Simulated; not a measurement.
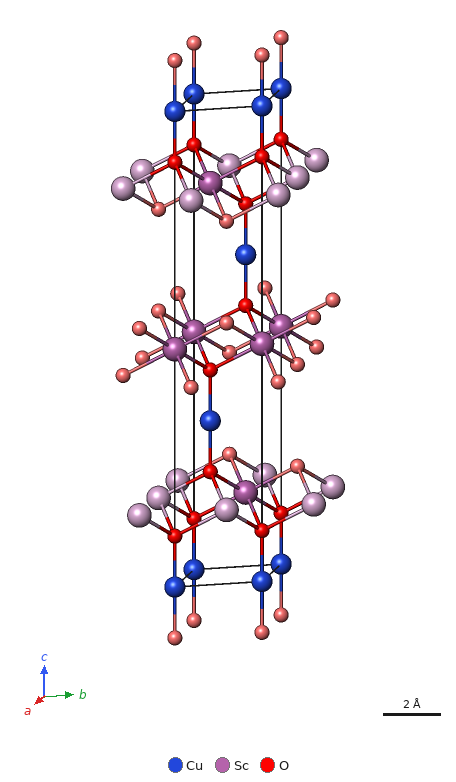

**Figure 1.** The structure (ball-and-stick view of the cell 3 times as large as that of the calculation, set on its symmetry axes, seen slightly off an axis; neighbours outside the cell are drawn fainter). An atom can appear more than once, as a periodic image. Near neighbours in the periodic cell (some may lie outside the picture): Cu has 2 O at 1.82 Å; Sc has 6 O at 2.12 Å; O has 1 Cu at 1.82 Å and 3 Sc at 2.12 Å.

# Run report: ScCuO₂, single-point calculation

The run: single-point calculation of ScCuO₂ (R-3m, 4 atoms in the cell). Method and program: DFT, PBE, plane waves, PAW, no spin polarisation.

The structure was built on a prototype by a generator; it need not be a known phase. The geometry comes from this level: r2SCAN. It belongs to a series of runs on one base structure; here: scf.occupations = methfessel_paxton 0.001.

What the program printed
```
basis.fft_grid_basis auto: the FFT boxes are laid along the combinations [[1, 0, -1], [0, 1, -1], [0, 0, 1]] of the cell's own vectors, 3.216, 3.216 and 5.973 Å long. The dense box has 24×24×40 points. Along the cell's own vectors, as sized, it would have 40×40×40, 2.78 times as many. Of the 12 symmetry operations that the crystal satisfies within crystal.symmetry.tolerance (time reversal apart; of a slab, those that keep its plane) the dense box along the cell's own vectors carries 12, and the one as laid loses 8 of those. basis.fft_grid_basis: typed keeps the cell's own vectors: state it where this run's energies or levels are differenced outside the engine with another run's, or held beside a run that keeps those vectors.
scf.n_extra_bands = 5 over 21 filled bands (N_el = 42.0): the run solves 26 bands
Engine: dft, aarch64-unknown-linux-gnu
Pseudopotentials: kind: paw
Pseudopotential: Cu, paw, valence charge 19, recommended cutoff 420 eV (normal), Cu.paw
Pseudopotential: Sc, paw, valence charge 11, recommended cutoff 420 eV (normal), Sc.paw
Pseudopotential: O, paw, valence charge 6, recommended cutoff 420 eV (normal), O.paw
Functional definition: PBE
  parameter kappa = 0.804
  parameter beta = 0.06672455060314922
  exchange = pbe_x(kappa = kappa, mu = beta*pi^2/3)
  correlation = pbe_c(beta = beta)
Crystal: 4 atoms, lattice volume = 50.843 Å³
Basis set: ecut = 420 eV, 1003 PW (Γ), FFT grids on a1−a3, a2−a3, a3, exchange–correlation on 48×48×80 points (8 copies of the dense FFT grid, shifted against one another)
Bands: 26, of which v1, the nominal top of the filled ones, is band 21 counted from 1 (20 counted from 0)
Symmetry: 12 space group operations
Space group: R-3m (ITA 166), of the structure as read, at distance tolerance 3.7e-5 Å
k-points: 32 of 216
Non-local potential: Cu, projectors of the file, l = 0: 3, l = 1: 2, l = 2: 3, l = 3: 1
Non-local potential: Sc, projectors of the file, l = 0: 3, l = 1: 2, l = 2: 3, l = 3: 1
Non-local potential: O, projectors of the file, l = 0: 2, l = 1: 2, l = 2: 1
PAW form: soft (Blöchl's): semilocal exchange-correlation on the pseudo side does not see the compensation charge
PAW one-centre angular grid: Cu, 590 points (default); XC on 64 Gauss nodes
PAW one-centre angular grid: Sc, 590 points (default); XC on 64 Gauss nodes
PAW one-centre angular grid: O, 110 points (default); XC on 64 Gauss nodes
Initial density: superposition of atomic densities (neutral atoms: chi_scale 0, normalization atom), corrected by the library's trained network
Initial wavefunctions: pseudopotential atomic-orbital guess
Functional: x = pbe(κ = 0.804, μ = 0.2195149727645171), c = pbe(β = 0.06672455060314922)
SCF iter   1: F=—  HF=-9900.370595 eV  |F-HF|=—  |Δ(HF+E_count)|=         —  Δρ=9.90e-4  dr2=1.77e-4  ethr=1.77e-3  ⟨swp⟩=5.2  Hψ=3022  notcnv=0
preconditioner: auto → none  [insulator: Δε(μ)=2.223 eV  Ē_g=13.443 eV  σ=0.001 eV  W_gap=1.00  n_scr=16 (ndim 8)  ℏωp=29.5 eV  f_vac=0.016  D(μ)=0.00/eV (n_scr^D=0)  ε∞_Penn≈5.8]
SCF iter   2: F=—  HF=-9900.371432 eV  |F-HF|=—  |Δ(HF+E_count)|=   8.37e-4  S|Δr|=    0.00e0  Δρ=6.56e-4  dr2=1.28e-4  ethr=4.22e-7  ⟨swp⟩=3.2  Hψ=2391  notcnv=0  defer=32
SCF iter   3: F=—  HF=-9900.371506 eV  |F-HF|=—  |Δ(HF+E_count)|=   7.41e-5  S|Δr|=    0.00e0  Δρ=6.59e-4  dr2=1.07e-4  ethr=3.05e-7  ⟨swp⟩=2.0  Hψ=1569  notcnv=0  defer=32
SCF iter   4: F=—  HF=-9900.371562 eV  |F-HF|=—  |Δ(HF+E_count)|=   5.61e-5  S|Δr|=    0.00e0  Δρ=2.26e-4  dr2=1.10e-5  ethr=2.56e-7  ⟨swp⟩=2.0  Hψ=1105  notcnv=0  defer=32
SCF iter   5: F=—  HF=-9900.371466 eV  |F-HF|=—  |Δ(HF+E_count)|=   9.58e-5  S|Δr|=    0.00e0  Δρ=6.69e-5  dr2=1.07e-6  ethr=2.62e-8  ⟨swp⟩=2.0  Hψ=1344  notcnv=0  defer=32
SCF iter   6: F=-9900.371468 eV  HF=-9900.371468 eV  |F-HF|=2.79e-7  |Δ(HF+E_count)|=   1.23e-6  S|Δr|=    0.00e0  Δρ=2.19e-5  dr2=7.94e-8  ethr=2.38e-10  ⟨swp⟩=5.8  Hψ=3427  notcnv=0
SCF 1 converged in 6 iterations: F = -9900.371468 eV  dr2 = 7.94e-8
  greatest PAW one-centre occupation: 1.000 electrons in one spin orbital (limit 2), on the Cu atom at site 0 (counted from 0), in its partial waves of l = 0
```

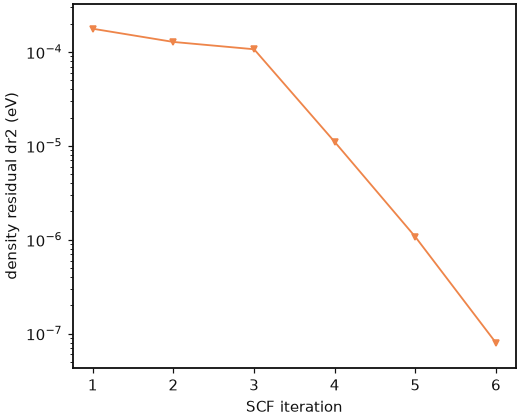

**Figure 2.** Convergence of the self-consistent field: density residual dr2 against the SCF iteration. The residual falls at every step.

```
SCF converged after 6 iterations
Stability not checked: this state was not tested for a lower state beside it, because cold or Methfessel-Paxton smearing, or corrected tetrahedra, fill the levels in a way that the test cannot read (fill_not_monotonic; see scf.lower_state_search)
Free energy (F): -9900.371468 eV
Harris-Foulkes:  -9900.371468 eV  (|F-HF|=2.79e-7)
Internal energy: -9900.371468 eV  (E = F + TS)
E sigma→0 (E₀):  -9900.371468 eV
Fermi energy:    10.652633 eV
Step filling:    the computed levels leave a gap of 2.2254 eV = 2225.4 smearing widths at the electron count; against every level under it full and every level over it empty, smearing changes F+E_penalty+E_count by +0.00e0 meV and its σ→0 estimate by +0.00e0 meV
--- Per-component energies (eV) ---
  E_band       = -627.015464
  E_kinetic    = 914.638144
  E_local      = -6596.078009  (includes V_loc(G=0)·N_el)
  E_nonlocal   = 569.327649
  E_hartree    = 2781.276346
  E_xc         = -342.335569
  E_vxc        = -434.153220  (∫ρ·V_xc dr)
  E_paw        = -2936.797782  (= ΣΔE_a)
  E_vpaw       = -643.303095  (= ΣTr[D̂ρ^β])
  E_aug_tail   = 0.005165  (compensation charges beyond the density's cutoff)
  E_ewald      = -4290.407411
  E_smearing   = -0.000000  (= −TS)
  E_closure    = -0.000000  (closes the sum)
  Σ components = -9900.371468   (vs F -9900.371468, Δ=0.00e0)
--- Forces (eV/Å), atoms counted from 1 ---
  atom   1  Cu     0.00000000    -0.00000000     0.00000000
  atom   2  Sc     0.00000000    -0.00000000    -0.00000000
  atom   3  O      0.00000000     0.00000000     0.09559933
  atom   4  O     -0.00000000    -0.00000000    -0.09559933
  max |Σ_I F_I| component: 1.39e-17 eV/Å
--- Stress (GPa, compression-positive) ---
        2.958224      -0.000000       0.000000
       -0.000000       2.958224       0.000000
        0.000000       0.000000       4.584482
  P = ⅓ Tr σ = 3.5003 GPa (35.003 kbar)
--- Band table (eV; the first three rows and the last of 32) ---
  k-point 0: bands = ["-101.6866", "-59.2759", "-58.9794", "-58.9794", "-39.2162", "-18.0111", "-17.6459", "-17.6459", "-9.1582", "-7.8674", "2.9170", "5.0751", "5.0751", "6.3773", "6.6958", "7.4045", "7.4045", "8.2388", "8.2388", "8.6173", "8.6173", "12.0977", "12.9420", "12.9420", "13.8382", "16.0546"]
  k-point 1: bands = ["-101.6866", "-59.2759", "-58.9804", "-58.9797", "-39.2006", "-17.9704", "-17.8107", "-17.6728", "-8.9023", "-7.9869", "3.2258", "4.7349", "5.2303", "6.1757", "6.6845", "7.0729", "7.4694", "8.2144", "8.3498", "8.6867", "8.7116", "12.4439", "12.8837", "13.2927", "13.8019", "15.3574"]
  k-point 2: bands = ["-101.6864", "-59.2757", "-58.9824", "-58.9802", "-39.1693", "-18.1284", "-17.8776", "-17.7260", "-8.4673", "-8.1566", "3.8635", "4.4455", "5.2756", "5.5705", "6.4338", "6.4903", "7.7695", "8.5637", "8.6413", "8.9006", "8.9088", "12.4377", "13.2982", "13.6191", "13.8524", "15.3189"]
  k-point 31: bands = ["-101.6866", "-59.2760", "-58.9794", "-58.9794", "-39.2161", "-18.0137", "-17.6459", "-17.6459", "-8.9756", "-8.1028", "4.1987", "4.6142", "5.3170", "5.3170", "6.6419", "6.6419", "6.7754", "8.2436", "8.2436", "9.2815", "9.2815", "12.9114", "12.9114", "13.4059", "13.5906", "15.5416"]
```

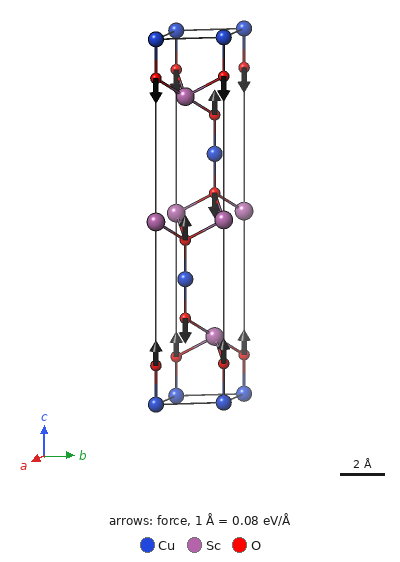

**Figure 3.** Forces on the atoms as black arrows (ball-and-stick view of the cell 3 times as large as that of the calculation, set on its symmetry axes, seen slightly off an axis). The largest act on O3, O4 (0.10 eV/Å). Atoms are counted from 1 in the order of the input and aren't labelled in the picture. The geometry is not a stationary point of this energy.

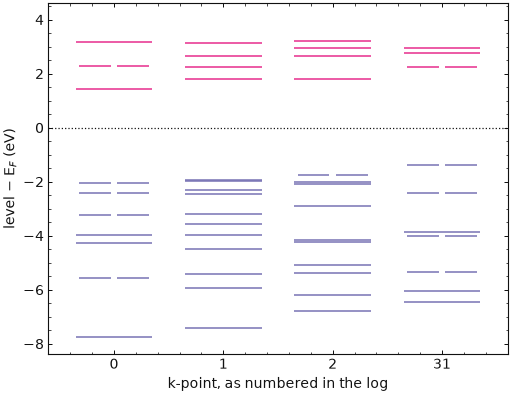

**Figure 4.** Kohn–Sham levels near the Fermi level (dotted) at the few k-points that the log prints; levels within 0.02 eV of each other stand side by side. Among these points the highest filled and lowest empty levels are 2.82 eV apart; the gap on the full mesh, 2.23 eV, has an edge at a point that isn't printed.

This output came from the following input.

Input file
```yaml
crystal:
  lattice:
    - [1.6079294805, 0.9283385184, 5.6768701751]
    - [-1.6079294805, 0.9283385184, 5.6768701751]
    - [0.0, -1.8566770368, 5.6768701751]
  atoms:
    - { symbol: Cu, position: [0.0, 0.0, 0.0] }
    - { symbol: Sc, position: [0.5, 0.5, 0.5] }
    - { symbol: O, position: [0.1069597852, 0.1069597852, 0.1069597852] }
    - { symbol: O, position: [0.8930402148, 0.8930402148, 0.8930402148] }
kpoints:
  mp_grid: { grid: [6, 6, 6] }
hamiltonian:
  xc: pbe
scf:
  occupations: { method: methfessel_paxton, width: 0.001 }
  n_extra_bands: 5
output:
  forces: true
  stress: true
  eigenvalues: true
```

Command:
```bash
dft run input.yaml --threads 4 --pin off --max-ram 3686MiB --backend cpu --events-out ev --progress --plain --runs-dir out
```

Key numbers

```tsv
quantity	value
outcome	converged
space group (tolerance 0.01 Å)	R-3m (166)
electrons treated	42
free energy	−9900.3715 eV
Fermi energy	10.653 eV
gap on the k-point mesh	2.23 eV
pressure	3.50 GPa
largest force (length of the vector)	0.096 eV/Å
hardware	4 threads of Arm Neoverse V1, 112 GiB of memory available, shared host
wall time	0.83 s (CPU time 2.7 s)
peak memory	0.37 GiB
```

Remarks

Settings chosen away from the usual ones: scf.occupations = methfessel_paxton 0.001.
